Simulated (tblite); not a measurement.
# Geometry relaxation of C₃H₉BO₂Si₂

C₃H₉BO₂Si₂, SMILES B[Si@](O)(C#CC)O[SiH3], computed with GFN2-xTB geometry optimisation, gas phase (tblite 0.8.0).

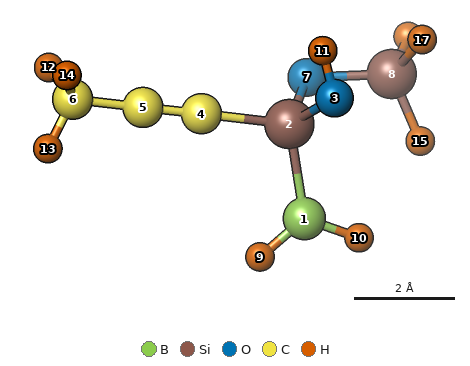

*The structure as given in the input (ball-and-stick view, seen at a tilt; atoms are numbered from 1 in the order of the input).*

## Input
```
{"job": {"xc": "GFN2-xTB", "basis": "xTB", "kind": "relax"}, "charge": 0, "multiplicity": 1}
B     -0.956500    -2.056700     0.030300
Si    -0.533100    -0.159100    -0.123300
O     -0.811700     0.376000    -1.715400
C      1.240700     0.028300     0.238000
C      2.415100     0.141000     0.493100
C      3.837200     0.289800     0.773400
O     -1.415800     0.775900     1.031500
Si    -3.046600     0.864700     0.503200
H     -0.119400    -2.835700     0.317900
H     -2.067800    -2.428900    -0.182000
H     -0.538300     1.326200    -1.722300
H      3.968700     0.918700     1.680600
H      4.283300    -0.707800     0.966400
H      4.351800     0.769900    -0.089700
H     -3.640400    -0.476100     0.385100
H     -3.839800     1.617700     1.497900
H     -3.134300     1.568000    -0.786600
```

The first line tells a small driver script what to run in tblite; the rest is the geometry in Å.

Launched with:
```bash
OMP_NUM_THREADS=1 python <driver script> task.json out
```

## Output
```
step      E/eV     max force
  0    -649.58809    2.621
  1    -649.79608    1.873
  2    -649.83582    4.701
  3    -649.97212    1.110
  4    -650.01033    0.560
  5    -650.04584    0.418
  6    -650.07505    0.480
  7    -650.10011    0.470
  8    -650.13912    0.511
  9    -650.16378    0.405
 10    -650.18311    0.333
 11    -650.19737    0.357
 12    -650.21528    0.334
 13    -650.23586    0.329
 14    -650.25331    0.254
 15    -650.26640    0.238
 16    -650.27943    0.276
 17    -650.29294    0.246
 18    -650.30305    0.253
 19    -650.30910    0.178
 20    -650.31205    0.137
 21    -650.31366    0.096
 22    -650.31587    0.118
 23    -650.31918    0.193
 24    -650.32328    0.207
 25    -650.32699    0.158
 26    -650.32957    0.137
 27    -650.33212    0.137
 28    -650.33616    0.228
 29    -650.34183    0.308
 30    -650.34845    0.296
 31    -650.35396    0.190
 32    -650.35833    0.178
 33    -650.36249    0.246
 34    -650.36765    0.211
 35    -650.37214    0.156
 36    -650.37563    0.176
 37    -650.37933    0.160
 38    -650.38431    0.239
 39    -650.38956    0.199
 40    -650.39427    0.288
 41    -650.39750    0.097
 42    -650.39908    0.090
 43    -650.40006    0.121
 44    -650.40233    0.146
 45    -650.40505    0.138
 46    -650.40834    0.166
 47    -650.41148    0.139
 48    -650.41411    0.152
 49    -650.41607    0.079
 50    -650.41741    0.139
 51    -650.41877    0.103
 52    -650.42023    0.132
 53    -650.42196    0.134
 54    -650.42345    0.110
 55    -650.42506    0.095
 56    -650.42630    0.128
 57    -650.42763    0.122
 58    -650.42910    0.118
 59    -650.43061    0.098
 60    -650.43187    0.104
 61    -650.43319    0.102
 62    -650.43443    0.106
 63    -650.43552    0.125
 64    -650.43636    0.065
 65    -650.43716    0.109
 66    -650.43812    0.091
 67    -650.43878    0.093
 68    -650.43961    0.065
 69    -650.44052    0.053
 70    -650.44135    0.070
 71    -650.44214    0.073
 72    -650.44280    0.061
 73    -650.44349    0.053
 74    -650.44418    0.071
 75    -650.44469    0.065
 76    -650.44498    0.045
 77    -650.44519    0.028
 78    -650.44519    0.028
 79    -650.44528    0.039
 80    -650.44566    0.065
 81    -650.44584    0.047
 82    -650.44603    0.055
 83    -650.44626    0.043
 84    -650.44646    0.050
 85    -650.44668    0.033
 86    -650.44685    0.033
 87    -650.44701    0.030
 88    -650.44717    0.038
 89    -650.44733    0.035
 90    -650.44745    0.030
 91    -650.44758    0.028
 92    -650.44771    0.040
 93    -650.44784    0.034
 94    -650.44793    0.019
 95    -650.44799    0.019
 96    -650.44804    0.027
 97    -650.44810    0.032
 98    -650.44816    0.020
 99    -650.44821    0.018
100    -650.44825    0.017
101    -650.44829    0.028
102    -650.44835    0.028
103    -650.44838    0.015
104    -650.44840    0.013
105    -650.44842    0.014
106    -650.44844    0.023
107    -650.44848    0.026
108    -650.44851    0.018
109    -650.44853    0.011
110    -650.44855    0.010
111    -650.44856    0.013
112    -650.44859    0.017
113    -650.44862    0.017
114    -650.44866    0.014
115    -650.44869    0.014
116    -650.44872    0.015
117    -650.44876    0.015
118    -650.44880    0.019
119    -650.44885    0.021
120    -650.44889    0.016
121    -650.44892    0.014
122    -650.44894    0.015
123    -650.44898    0.021
124    -650.44904    0.028
125    -650.44910    0.023
126    -650.44913    0.011
127    -650.44914    0.010
128    -650.44915    0.008
129    -650.44916    0.014
130    -650.44918    0.014
131    -650.44920    0.010
132    -650.44921    0.009
133    -650.44923    0.010
134    -650.44924    0.013
135    -650.44926    0.013
136    -650.44928    0.010
137    -650.44929    0.006
138    -650.44930    0.008
139    -650.44931    0.012
140    -650.44932    0.010
141    -650.44933    0.005
142    -650.44934    0.006
143    -650.44934    0.017
144    -650.44935    0.009
145    -650.44935    0.005
146    -650.44935    0.003
```

## Trajectory as extended XYZ (Å, eV, eV/Å), 12 frames, from step=0 to step=146
```
17
Properties=species:S:1:pos:R:3:forces:R:3 step=0 energy=-649.58809
B    -0.9565   -2.0567    0.0303   -0.5300  -0.2080  -0.1880
Si   -0.5331   -0.1591   -0.1233   -0.8730  -0.1760  -0.3450
O    -0.8117    0.3760   -1.7154    0.7620   1.2010   1.6770
C     1.2407    0.0283    0.2380    1.0490   0.6290   0.3760
C     2.4151    0.1410    0.4931    0.2540   0.1250  -0.0260
C     3.8372    0.2898    0.7734    0.1190  -0.0270   0.0920
O    -1.4158    0.7759    1.0315   -1.4930  -0.6250  -2.0610
Si   -3.0466    0.8647    0.5032    0.7430   0.3490   0.8840
H    -0.1194   -2.8357    0.3179   -0.3120   0.1560  -0.0680
H    -2.0678   -2.4289   -0.1820    0.5670  -0.0790   0.1400
H    -0.5383    1.3262   -1.7223   -0.4700  -1.1670  -0.4870
H     3.9687    0.9187    1.6806   -0.0390  -0.3540  -0.5870
H     4.2833   -0.7078    0.9664   -0.1860   0.5820  -0.1500
H     4.3518    0.7699   -0.0897   -0.3390  -0.3410   0.6060
H    -3.6404   -0.4761    0.3851    0.1520   0.1600   0.0230
H    -3.8398    1.6177    1.4979    0.5130  -0.1370  -0.0760
H    -3.1343    1.5680   -0.7866    0.0830  -0.0880   0.1900
17
Properties=species:S:1:pos:R:3:forces:R:3 step=13 energy=-650.23586
B    -0.9730   -2.1121   -0.0298    0.0020  -0.0150  -0.0020
Si   -0.5004   -0.2078   -0.1655    0.2680  -0.1870   0.0370
O    -0.6448    0.3506   -1.7116    0.0370   0.0240   0.2940
C     1.2274    0.2299    0.4132   -0.1150  -0.1430  -0.1410
C     2.4283    0.2159    0.5435    0.0730   0.0700   0.0450
C     3.8584    0.3017    0.7855   -0.0920   0.0330   0.0500
O    -1.5493    0.6473    0.8093   -0.0110  -0.0290  -0.3160
Si   -3.1252    0.8923    0.5079    0.1170  -0.0420  -0.0330
H    -0.1878   -2.9075    0.3187    0.0470   0.0850  -0.0280
H    -2.0564   -2.5329   -0.1894    0.0700   0.1450  -0.0560
H    -0.5917    1.2981   -1.8389   -0.0090  -0.1060  -0.0820
H     4.0397    0.9085    1.6700    0.0260   0.0760   0.0670
H     4.2879   -0.6843    0.9573   -0.1180  -0.0850  -0.0160
H     4.3779    0.7529   -0.0594   -0.1170   0.0310  -0.0510
H    -3.7577   -0.4264    0.4093   -0.1220   0.1100   0.0000
H    -3.5908    1.6653    1.6433    0.0250   0.0740   0.1070
H    -3.2496    1.6206   -0.7651   -0.0810  -0.0410   0.1250
17
Properties=species:S:1:pos:R:3:forces:R:3 step=26 energy=-650.32957
B    -0.9162   -2.1675   -0.0741   -0.0300  -0.0090  -0.0240
Si   -0.4520   -0.2817   -0.2261    0.0310  -0.0070  -0.0010
O    -0.5091    0.2420   -1.7815   -0.0180  -0.0500  -0.0060
C     1.2207    0.2022    0.4351    0.0510   0.0320   0.0230
C     2.4087    0.2814    0.6344    0.0150  -0.0090  -0.0290
C     3.8429    0.3466    0.8345    0.0000  -0.0070   0.0120
O    -1.5939    0.5801    0.6090    0.1110   0.0480   0.0640
Si   -3.1642    0.9433    0.5487    0.0760  -0.0460  -0.0110
H    -0.1589   -2.9732    0.3012    0.0000   0.0020  -0.0200
H    -2.0132   -2.5077   -0.2808   -0.0200  -0.1050  -0.0200
H    -0.5954    1.1803   -1.9333    0.0260   0.0240  -0.0800
H     4.1153    0.9411    1.7062   -0.1250   0.0220   0.0090
H     4.2247   -0.6660    0.9741    0.0150   0.0200  -0.0080
H     4.3180    0.7832   -0.0458   -0.0370  -0.0160   0.0260
H    -3.9431   -0.2962    0.5045   -0.0440   0.0090   0.0390
H    -3.3797    1.7029    1.7743   -0.0060   0.0310  -0.0200
H    -3.4116    1.7012   -0.6823   -0.0460   0.0620   0.0460
17
Properties=species:S:1:pos:R:3:forces:R:3 step=39 energy=-650.38956
B    -0.9113   -2.2727   -0.1947    0.0020  -0.0110   0.0010
Si   -0.4847   -0.3620   -0.3179   -0.0730  -0.1470  -0.1120
O    -0.4797    0.0094   -1.9172   -0.0370  -0.0090  -0.0390
C     1.1860    0.1193    0.3581    0.0510   0.0220   0.0170
C     2.3587    0.2245    0.6246   -0.0700   0.0650  -0.0270
C     3.7643    0.4128    0.9183    0.0250   0.0330   0.0320
O    -1.5996    0.5976    0.4346    0.0100   0.0540   0.0940
Si   -3.1167    1.0805    0.6972   -0.0270  -0.0470  -0.1400
H    -0.0953   -3.0247    0.1858   -0.1010   0.0350  -0.0330
H    -1.9498   -2.7250   -0.5033    0.1200   0.0790   0.0450
H    -0.4435    0.9065   -2.2438    0.0190  -0.0240   0.0880
H     3.9054    1.0397    1.7978   -0.0860   0.0230   0.0380
H     4.2465   -0.5472    1.1018   -0.0400  -0.0320  -0.0310
H     4.2513    0.8965    0.0712    0.0030  -0.0230  -0.0180
H    -3.9948   -0.0956    0.7767    0.0670   0.0480   0.0430
H    -3.0970    1.8399    1.9461    0.0730  -0.0420  -0.0240
H    -3.5468    1.9124   -0.4371    0.0650  -0.0230   0.0660
17
Properties=species:S:1:pos:R:3:forces:R:3 step=53 energy=-650.42196
B    -0.9277   -2.3481   -0.2596    0.0100   0.0330  -0.0280
Si   -0.5203   -0.4441   -0.4126    0.0840   0.0340   0.0270
O    -0.5703   -0.1072   -2.0168    0.0100  -0.0980  -0.0080
C     1.1484    0.0915    0.2276    0.0350  -0.0380  -0.0320
C     2.2932    0.2710    0.5612    0.0010  -0.0440   0.0420
C     3.6641    0.4857    0.9774   -0.0240   0.0250  -0.0280
O    -1.5475    0.5796    0.3732   -0.0030  -0.0700   0.0000
Si   -3.0047    1.1359    0.7667   -0.0150  -0.0110   0.0280
H    -0.1143   -3.0957    0.1222   -0.0190   0.0030   0.0210
H    -1.9449   -2.8049   -0.6016   -0.0590  -0.0120   0.0190
H    -0.3227    0.7546   -2.3376   -0.0110   0.1190  -0.0610
H     3.6964    1.1100    1.8701   -0.0050  -0.0200   0.0090
H     4.1386   -0.4742    1.1935   -0.0360   0.0780  -0.0090
H     4.2180    0.9843    0.1811    0.0080  -0.0200   0.0150
H    -3.9251    0.0127    0.9509   -0.0140  -0.0480   0.0170
H    -2.7912    1.8653    2.0121    0.0080   0.0330   0.0250
H    -3.4971    1.9954   -0.3095    0.0290   0.0350  -0.0350
17
Properties=species:S:1:pos:R:3:forces:R:3 step=66 energy=-650.43812
B    -0.9617   -2.3980   -0.3267   -0.0040   0.0100   0.0310
Si   -0.5013   -0.5096   -0.5219   -0.0320  -0.0030  -0.0170
O    -0.5581   -0.1576   -2.1236    0.0250   0.0870   0.0050
C     1.1524    0.0516    0.1304   -0.0450  -0.0240  -0.0190
C     2.2582    0.2950    0.5422    0.0690  -0.0550   0.0180
C     3.5964    0.5514    1.0299   -0.0200   0.0270   0.0140
O    -1.5516    0.4534    0.3082    0.0240   0.0260  -0.0110
Si   -2.9081    1.1420    0.8276   -0.0050  -0.0150  -0.0330
H    -0.1844   -3.1525    0.1119   -0.0030  -0.0230  -0.0080
H    -2.0091   -2.8286   -0.6156    0.0080   0.0200  -0.0080
H    -0.3308    0.7125   -2.4495   -0.0470  -0.0650   0.0320
H     3.5650    1.1737    1.9222   -0.0300   0.0220   0.0480
H     4.0791   -0.3942    1.2762    0.0190   0.0040  -0.0040
H     4.1841    1.0636    0.2700    0.0190   0.0030  -0.0480
H    -3.8865    0.0848    1.0969   -0.0030   0.0060   0.0080
H    -2.5579    1.8806    2.0391    0.0340  -0.0200   0.0110
H    -3.3925    2.0440   -0.2192   -0.0080   0.0010  -0.0200
17
Properties=species:S:1:pos:R:3:forces:R:3 step=79 energy=-650.44528
B    -0.9883   -2.4211   -0.3488   -0.0180   0.0020   0.0050
Si   -0.4944   -0.5458   -0.5737    0.0040  -0.0140   0.0010
O    -0.5726   -0.1707   -2.1677    0.0000  -0.0120  -0.0010
C     1.1686   -0.0106    0.0751    0.0320   0.0080   0.0200
C     2.2549    0.2572    0.5238   -0.0240  -0.0190  -0.0170
C     3.5571    0.5872    1.0609    0.0040   0.0080   0.0070
O    -1.5193    0.4279    0.2751    0.0030  -0.0050  -0.0150
Si   -2.8392    1.1444    0.8454    0.0150   0.0030  -0.0100
H    -0.2345   -3.1945    0.0991   -0.0060   0.0060  -0.0160
H    -2.0526   -2.8180   -0.6214   -0.0070  -0.0130  -0.0080
H    -0.3758    0.7073   -2.4874   -0.0170  -0.0030   0.0260
H     3.4426    1.2174    1.9424    0.0210   0.0100   0.0070
H     4.0845   -0.3244    1.3428   -0.0060   0.0050   0.0000
H     4.1489    1.1204    0.3170   -0.0080   0.0050   0.0000
H    -3.8466    0.1282    1.1636    0.0220  -0.0170  -0.0070
H    -2.4018    1.8576    2.0436   -0.0070   0.0160   0.0040
H    -3.3386    2.0496   -0.1917   -0.0090   0.0190   0.0050
17
Properties=species:S:1:pos:R:3:forces:R:3 step=92 energy=-650.44771
B    -1.0008   -2.4298   -0.3533   -0.0030   0.0040   0.0080
Si   -0.4914   -0.5565   -0.5661   -0.0270   0.0220   0.0190
O    -0.5614   -0.1852   -2.1612    0.0000  -0.0140  -0.0130
C     1.1707   -0.0235    0.0884   -0.0050  -0.0080   0.0080
C     2.2543    0.2574    0.5347    0.0160  -0.0040   0.0080
C     3.5581    0.5947    1.0640    0.0260  -0.0030  -0.0010
O    -1.5092    0.4477    0.2582    0.0040  -0.0080  -0.0050
Si   -2.8317    1.1509    0.8396    0.0140   0.0030  -0.0160
H    -0.2468   -3.2094    0.0821    0.0020  -0.0060  -0.0050
H    -2.0639   -2.8265   -0.6317   -0.0060   0.0110  -0.0070
H    -0.4084    0.7070   -2.4641   -0.0050   0.0080  -0.0060
H     3.4538    1.2275    1.9453   -0.0050   0.0010  -0.0090
H     4.0900   -0.3151    1.3431   -0.0050   0.0010   0.0090
H     4.1440    1.1252    0.3134   -0.0140   0.0120   0.0010
H    -3.8154    0.1094    1.1515    0.0050   0.0170  -0.0010
H    -2.4035    1.8712    2.0382   -0.0010  -0.0120  -0.0030
H    -3.3454    2.0670   -0.1838    0.0020  -0.0250   0.0120
17
Properties=species:S:1:pos:R:3:forces:R:3 step=106 energy=-650.44844
B    -1.0089   -2.4289   -0.3560   -0.0040   0.0000   0.0050
Si   -0.4894   -0.5582   -0.5605    0.0210  -0.0050  -0.0070
O    -0.5532   -0.1954   -2.1585   -0.0020   0.0040   0.0010
C     1.1740   -0.0360    0.1013    0.0090   0.0030   0.0030
C     2.2588    0.2487    0.5431   -0.0080  -0.0020  -0.0040
C     3.5620    0.5989    1.0665   -0.0070  -0.0010  -0.0030
O    -1.5013    0.4583    0.2524   -0.0010   0.0000   0.0030
Si   -2.8261    1.1523    0.8374   -0.0080  -0.0030   0.0100
H    -0.2572   -3.2178    0.0668   -0.0060  -0.0060  -0.0050
H    -2.0755   -2.8133   -0.6381   -0.0040  -0.0010   0.0010
H    -0.4287    0.7010   -2.4625    0.0040  -0.0010  -0.0040
H     3.4529    1.2359    1.9441    0.0040  -0.0010  -0.0050
H     4.1032   -0.3041    1.3490   -0.0010   0.0020   0.0050
H     4.1376    1.1322    0.3100    0.0000   0.0050   0.0040
H    -3.8082    0.1105    1.1508    0.0020  -0.0010   0.0020
H    -2.3982    1.8673    2.0387   -0.0010   0.0020  -0.0050
H    -3.3489    2.0606   -0.1862    0.0030   0.0030   0.0000
17
Properties=species:S:1:pos:R:3:forces:R:3 step=119 energy=-650.44885
B    -1.0233   -2.4302   -0.3618   -0.0050   0.0010   0.0020
Si   -0.4823   -0.5649   -0.5617   -0.0040   0.0180   0.0110
O    -0.5489   -0.1996   -2.1589    0.0020  -0.0040  -0.0010
C     1.1806   -0.0433    0.1028    0.0000  -0.0030  -0.0060
C     2.2634    0.2483    0.5450    0.0080   0.0060   0.0040
C     3.5639    0.6086    1.0696   -0.0040  -0.0030  -0.0030
O    -1.4938    0.4508    0.2559    0.0040   0.0030  -0.0010
Si   -2.8189    1.1467    0.8390    0.0050  -0.0010  -0.0080
H    -0.2832   -3.2377    0.0448    0.0090  -0.0020   0.0000
H    -2.1010   -2.7921   -0.6304   -0.0120  -0.0040  -0.0020
H    -0.4244    0.6952   -2.4674    0.0060   0.0030   0.0070
H     3.4497    1.2481    1.9451    0.0000  -0.0070  -0.0130
H     4.1113   -0.2898    1.3565   -0.0100   0.0110  -0.0030
H     4.1375    1.1440    0.3124   -0.0100  -0.0050   0.0110
H    -3.7986    0.1047    1.1572   -0.0030  -0.0050   0.0030
H    -2.3946    1.8705    2.0360    0.0080  -0.0020   0.0010
H    -3.3443    2.0527   -0.1860    0.0050  -0.0060  -0.0010
17
Properties=species:S:1:pos:R:3:forces:R:3 step=132 energy=-650.44921
B    -1.0430   -2.4306   -0.3659    0.0020  -0.0050  -0.0040
Si   -0.4795   -0.5714   -0.5612   -0.0030  -0.0010  -0.0010
O    -0.5448   -0.2032   -2.1579    0.0020   0.0030   0.0000
C     1.1855   -0.0542    0.1000    0.0000  -0.0040  -0.0010
C     2.2639    0.2507    0.5437    0.0010  -0.0050  -0.0040
C     3.5602    0.6197    1.0708    0.0000  -0.0020   0.0020
O    -1.4790    0.4515    0.2607   -0.0020   0.0020   0.0010
Si   -2.8086    1.1407    0.8402   -0.0020   0.0030   0.0020
H    -0.3067   -3.2533    0.0164    0.0080  -0.0010   0.0020
H    -2.1314   -2.7744   -0.6166   -0.0040   0.0020   0.0020
H    -0.4033    0.6910   -2.4610    0.0030   0.0010  -0.0030
H     3.4387    1.2602    1.9440    0.0020   0.0040  -0.0010
H     4.1110   -0.2745    1.3620    0.0010  -0.0040   0.0040
H     4.1343    1.1558    0.3151   -0.0070   0.0050  -0.0010
H    -3.7848    0.0969    1.1653    0.0020  -0.0030   0.0000
H    -2.3825    1.8698    2.0332    0.0000   0.0030   0.0030
H    -3.3371    2.0373   -0.1906   -0.0040   0.0030  -0.0020
17
Properties=species:S:1:pos:R:3:forces:R:3 step=146 energy=-650.44935
B    -1.0480   -2.4312   -0.3682    0.0010  -0.0010  -0.0020
Si   -0.4809   -0.5730   -0.5630   -0.0020   0.0010   0.0010
O    -0.5424   -0.2010   -2.1590    0.0010   0.0000   0.0010
C     1.1863   -0.0646    0.0994   -0.0010   0.0030   0.0010
C     2.2632    0.2440    0.5441   -0.0010  -0.0010   0.0000
C     3.5570    0.6214    1.0714    0.0000  -0.0010  -0.0010
O    -1.4749    0.4541    0.2611   -0.0010   0.0010  -0.0030
Si   -2.8057    1.1410    0.8416    0.0010  -0.0010  -0.0010
H    -0.3080   -3.2560    0.0031    0.0010   0.0000  -0.0020
H    -2.1407   -2.7714   -0.6052    0.0000   0.0010   0.0020
H    -0.3878    0.6913   -2.4615    0.0000  -0.0010   0.0000
H     3.4310    1.2647    1.9420    0.0020  -0.0010  -0.0010
H     4.1134   -0.2684    1.3660   -0.0010   0.0010   0.0010
H     4.1268    1.1592    0.3136    0.0010   0.0000   0.0020
H    -3.7763    0.0931    1.1702    0.0000   0.0010   0.0020
H    -2.3801    1.8746    2.0323    0.0010   0.0000  -0.0020
H    -3.3400    2.0340   -0.1898   -0.0010  -0.0010   0.0020
```

## Summary

| quantity | value |
| --- | --- |
| outcome | converged |
| total energy | −650.4494 eV |
| hardware | 1 CPU thread, shared host |
| wall time | 1.2 s |
| peak memory | 0.19 GiB |

Hardware: one thread of Arm Neoverse V1. The machine was shared with other jobs.
